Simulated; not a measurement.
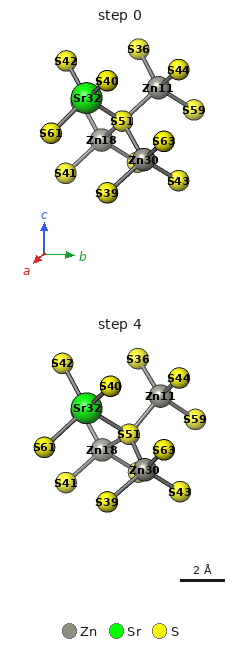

The structure of a defect cell of composition Zn₃₁SrS₃₂ (cell charge −1) before (top) and after (bottom) a relaxation, at one scale.

A ball-and-stick model of the atoms within 4.2 Å of the atom that moves most (axes of the cell of the calculation (origin shifted)), seen slightly off an axis.

Theory: DFT, PBEsol, PAW, plane waves. Set-up: plane-wave cutoff 420 eV; k-point mesh 1 × 1 × 1; mesh shifted by (0.25, 0.25, 0.25); collinear spin; atoms relaxed in a fixed cell; force threshold 0.03 eV/Å; at most 80 steps.

Summarise the run.

Over 4 geometry steps the energy falls by 4.094 eV per cell of the calculation. The largest force component goes from 3.6 to 0.024 eV/Å. An S atom moves most: 0.42 Å along [−1 1 −1]. By element the largest moves are S 0.42 Å, Zn 0.13 Å, Sr 0.06 Å. The cell stays as it was. Among the contacts that change: S–Sr 2.285 → 2.713 Å, S–Sr 2.307 → 2.719 Å, S–Sr 2.329 → 2.708 Å, S–Zn 2.242 → 2.300 Å. Among the angles between lasting bonds that change: S–Zn–S 109.9° → 100.2°, S–Zn–S 109.4° → 99.8°, Zn–S–Sr 110.5° → 101.2°.

Limits of the set-up: the cell is charged, on a uniform background, and energies carry no finite-size correction.

The PBEsol relaxation behind this (64 atoms in its input) took 10 s of wall time on one NVIDIA GB300 GPU, with 8 threads of Arm Neoverse V2. Launch command: `dft run in.yaml --threads 8 --pin off --max-ram 118750MiB --runs-dir r --events-out ev --progress --plain --backend cuda --devices 0,`. The host was shared, so the time is rough. The program was a development build.
